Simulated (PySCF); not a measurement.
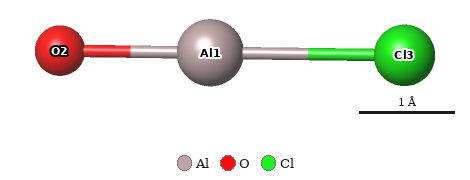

Fig. 1: The structure (ball-and-stick view, seen on its broad side; atoms are numbered from 1 in the order of the input). Sticks mark near contacts. Bond lengths as drawn: Al–Cl 2.06 Å and Al–O 1.59 Å.

Frequency calculation, with input and output: AlClO

- system: AlClO
- method: RKS PBE0-D4/def2-TZVP, density fitting (PySCF 2.14.0)

The geometry comes from this level: PBE0-D4/def2-TZVP.

The input
```python
import json, numpy as np
from pyscf import gto, scf, dft, mp, cc
EV, BOHR = 27.211386245988, 0.529177210903
mol = gto.M(atom="""
Al -1.228896 0.679077 0.437370
O -2.092242 0.271645 -0.836925
Cl -0.113173 1.204862 2.085389
""", basis="def2-tzvp", charge=0, spin=0, max_memory=7225, verbose=0)
def mean_field(mol, dm=None):
    mf = dft.RKS(mol, xc="pbe0").density_fit()
    mf.conv_tol = 1e-9; mf.grids.level = 4
    mf.kernel(dm0=dm)
    if not mf.converged: mf = mf.newton().run(mf.mo_coeff, mf.mo_occ)
    assert mf.converged
    return mf
def d4(mol):
    from pyscf.dispersion.dftd4 import DFTD4Dispersion
    real = gto.M(atom=[(mol.atom_pure_symbol(i), mol.atom_coord(i)) for i in range(3)], unit='B', charge=mol.charge, spin=None, basis='def2-svp', verbose=0)
    r = DFTD4Dispersion(real, xc="pbe0", atm=True).get_dispersion(grad=True); return r["energy"], r["gradient"]
def energy_and_gradient(mol, dm=None):
    mf = mean_field(mol, dm); e, g = d4(mol)
    return mf, (mf.e_tot + e) * EV, (mf.nuc_grad_method().kernel()[:3] + g) * EV / BOHR
out = {}
from pyscf.hessian import thermo
mf = mean_field(mol); n = mol.natm; h = mf.Hessian().kernel(); x0 = mol.atom_coords()
for i in range(n):
    for a in range(3):
        g = []
        for s in (1, -1):
            x = x0.copy(); x[i, a] += s * 0.005; g.append(d4(mol.set_geom_(x, unit='B', inplace=False))[1])
        h[i, :, a, :] += (g[0] - g[1]) / 0.01
for i in range(n): h[i, i] -= h[i].sum(0)  # translational sum rule: the analytic Hessian lacks the grid's response
w = thermo.harmonic_analysis(mol, h, imaginary_freq=False)['freq_wavenumber']; r = w[w > 0] * 1.239842e-4; T = [298.15, 498.15, 698.15, 898.15]
print("Vibrations: " + " ".join(f"{a:.2f}" for a in w) + f" cm⁻¹, zero-point energy {r.sum() / 2:.6f} eV")
A = [r.sum() / 2 + 8.617333e-5 * t * np.log(1 - np.exp(-r / 8.617333e-5 / t)).sum() for t in T]
out.update(energy=(mf.e_tot + d4(mol)[0]) * EV, converged=True, hessian=(h.transpose(0, 2, 1, 3).reshape(3 * n, -1) * EV / BOHR**2).round(5).tolist(), temperatures=T, free_energy=A)
out['s2'] = mf.spin_square()[0]; out['nelec'] = mol.nelec
print(f"Total energy {out['energy']:.6f} eV, <S^2> {out['s2']:.4f}")
json.dump(out, open("out.json", "w"), default=float)
```

Hardware: 4 threads of INTEL XEON PLATINUM @ 2.10GHz, 23 GiB of memory available, shared host.

Launch command:
```bash
OMP_NUM_THREADS=4 python run.py
```

What the program printed
```
Vibrations: 180.15 180.16 493.47 1136.63 cm⁻¹, zero-point energy 0.123389 eV
Total energy -21159.908560 eV, <S^2> 0.0000
```

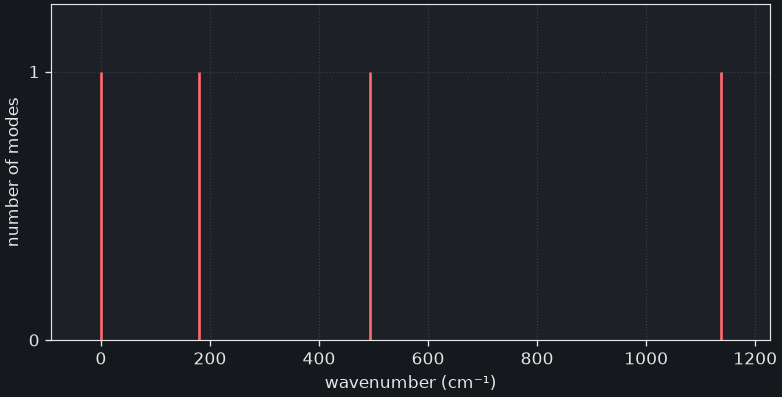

Fig. 2: Harmonic vibrational wavenumbers from the force constants; neighbouring modes closer than 5 cm⁻¹ are counted in one stick. 4 modes from 0 to 1137 cm⁻¹, none imaginary.

Summary

| quantity | value |
| --- | --- |
| outcome | converged |
| total energy | −21159.9086 eV |
| wall time | 20 s (CPU time 61 s) |
| peak memory | 1.4 GiB |

Hardware: 4 threads of Intel Xeon Platinum 8581C. The machine was shared with other jobs.
